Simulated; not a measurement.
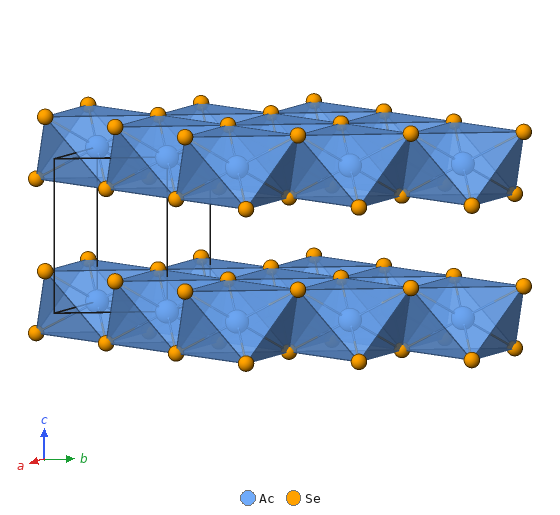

Polyhedra are drawn about Ac (bonds: Ac–Se below 3.5 Å); other atoms are plain spheres.

AcSe2 (space group P-3m1, No. 164). Coordinates: the end point of a relaxation at fixed volume with DFT PBE, scalar-relativistic, plane waves, PAW; the starting structure was generated, so it need not be a known form of this composition.

What figure surrounds each Ac atom, and what does it share with the other drawn polyhedra?

Ac: AcSe6 octahedron, sharing edges with six neighbours.

What is the connectivity of the polyhedra: isolated, groups, chains, layers or framework?

They form layers of edge-sharing octahedra parallel to (001).

Run time: the PBE fixed-volume relaxation behind this (3 atoms in its input) needed 65 s (wall time) on 2 threads (processor not recorded). The program was a development build.
